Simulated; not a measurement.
# Run report: C$_{4}$H$_{9}$N, single-point calculation

- system: C$_{4}$H$_{9}$N, multiplicity 3
- method: r2SCAN/def2-SVP, UKS

The geometry is that of the parent species in another charge or spin state. The geometry comes from this level: PBE0-D4/def2-TZVP.

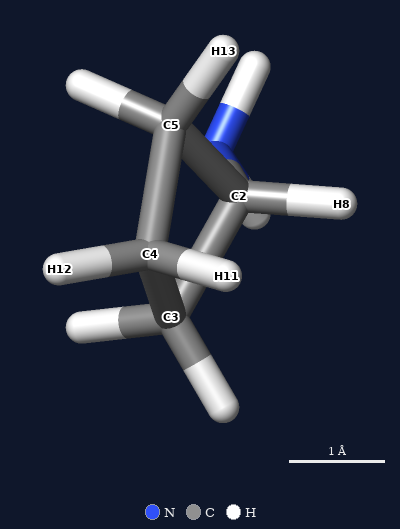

*The structure (stick view, seen at an oblique angle; atoms are numbered from 1 in the order of the input).*

Bond lengths as drawn: C–C 1.54 Å, C–H 1.09 to 1.10 Å, C–N 1.45 Å and H–N 1.01 Å.

Input file:
```yaml
crystal:
  periodic: [false, false, false]
  atoms:
    - {symbol: "N", position_ang: [-1.210760, 0.379800, 1.437880]}
    - {symbol: C, position_ang: [-0.595880, -0.218410, 0.273490]}
    - {symbol: C, position_ang: [0.882920, -0.619240, 0.398220]}
    - {symbol: C, position_ang: [1.095800, -0.094430, -1.034250]}
    - {symbol: C, position_ang: [-0.192190, 0.733180, -0.864300]}
    - {symbol: H, position_ang: [-2.139910, 0.717190, 1.212490]}
    - {symbol: H, position_ang: [-1.323230, -0.310580, 2.171820]}
    - {symbol: H, position_ang: [-1.165090, -1.062820, -0.146330]}
    - {symbol: H, position_ang: [1.120740, -1.662550, 0.613560]}
    - {symbol: H, position_ang: [1.373900, 0.023910, 1.132330]}
    - {symbol: H, position_ang: [0.973650, -0.885210, -1.777340]}
    - {symbol: H, position_ang: [2.020620, 0.442300, -1.246860]}
    - {symbol: H, position_ang: [-0.864700, 0.835020, -1.717980]}
    - {symbol: H, position_ang: [0.024130, 1.721840, -0.452720]}
basis:
  gaussian:
    orbitals: def2-SVP
total_charge: 0
magnetization:
  spin_polarized: true
  initial_magnetization: 2
hamiltonian:
  xc: r2scan
accuracy: high
output: {orbitals: {seedname: orbitals}}
```

Run as:
```bash
dft run run.yaml --threads 1 --pin off --max-ram 3480MiB --events-out events.jsonl --progress --plain --runs-dir runs
```

Output:
```
Functional definition: r2SCAN
  name "r2SCAN"
  parameter k0 = 0.174
  parameter k1 = 0.065
  parameter a1 = 4.9479
  exchange = r2scan_x(k0 = k0, k1 = k1, a1 = a1)
  correlation = r2scan_c
2932 factors; integrals over basis functions are off by at most 3.5e-9 eV
mean field evaluation 1: about -5755.3215 eV, gradient 4.9e1 eV
mean field evaluation 2: about -5712.7699 eV, gradient 9.9e1 eV
mean field evaluation 4: about -5767.5358 eV, gradient 1.9e1 eV
mean field evaluation 8: about -5769.7908 eV, gradient 3.5e-1 eV
mean field evaluation 16: about -5769.7911 eV, gradient 5.8e-4 eV
mean field evaluation 32: about -5767.2348 eV, gradient 1.0e1 eV
mean field -5769.79110656 eV, -212.0359122612 hartree, gradient 4.5e-8 eV, S^2 2.005429; 2 other end points of the search recorded, 0 dependent functions left out
reference -5769.79110882 eV, -212.0359123444 hartree; 21, 19 occupied and 94, 96 virtual orbitals, 2932 factors
Total energy: -5769.79110882 eV, -212.0359123444 hartree
```

Summary:

```json
{"quantity": "outcome", "value": "converged"}
{"quantity": "total energy", "value": "−212.035912 hartree"}
{"quantity": "basis functions", "value": "115"}
{"quantity": "⟨S²⟩", "value": "2.005"}
{"quantity": "SCF solution under orbital rotations", "value": "stable"}
{"quantity": "HOMO (either spin)", "value": "−0.28 eV"}
{"quantity": "LUMO (either spin)", "value": "−5.97 eV"}
{"quantity": "hardware", "value": "1 thread of AMD EPYC (Zen 5), 16 GiB of memory available, shared host"}
{"quantity": "wall time", "value": "15 s"}
{"quantity": "peak memory", "value": "0.69 GiB"}
```
